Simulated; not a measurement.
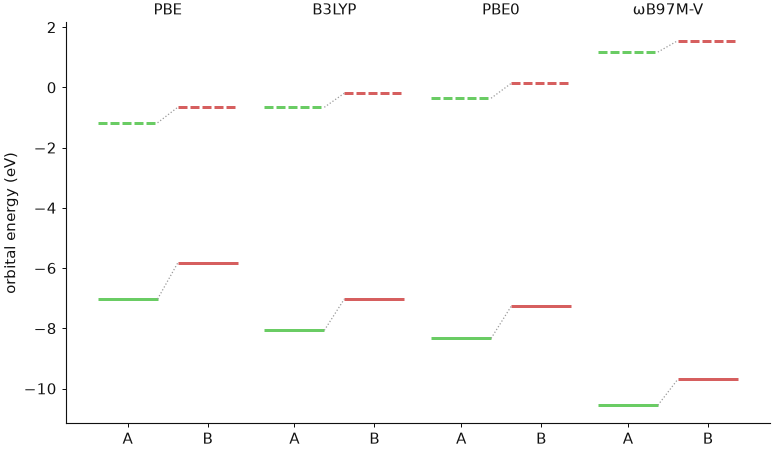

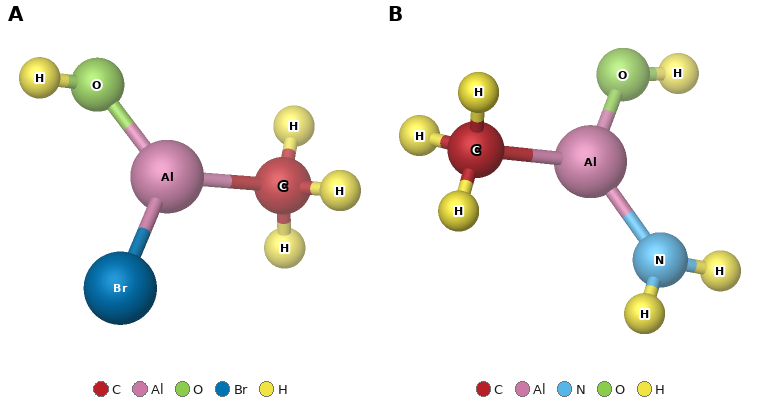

One change: A, CH₄AlBrO (SMILES [CH3][Al]([OH])[Br]), becomes B, CH₆AlNO (SMILES [CH3][Al]([NH2])[OH]). Br on Al is replaced by NH₂. HOMO (solid) and LUMO (dashed) computed in def2-TZVPP at PBE0-D4/def2-TZVP geometries, both minima by their frequencies, gas phase. Empty levels above zero depend strongly on the basis.

What does the change do to HOMO and LUMO?

PBE: the HOMO rises by 1.19 eV, the LUMO rises by 0.51 eV, and the separation goes from 5.85 to 5.18 eV. B3LYP: the HOMO rises by 1.04 eV, the LUMO rises by 0.47 eV, and the separation goes from 7.41 to 6.83 eV. PBE0: the HOMO rises by 1.06 eV, the LUMO rises by 0.49 eV, and the separation goes from 7.98 to 7.41 eV. ωB97M-V: the HOMO rises by 0.87 eV, the LUMO rises by 0.38 eV, and the separation goes from 11.73 to 11.25 eV.

Do the functionals agree on the effect?

They agree on the direction for both levels; the HOMO shift lies between 0.87 and 1.19 eV and the LUMO shift between 0.38 and 0.51 eV, while the separations themselves differ by up to 6.1 eV between functionals.
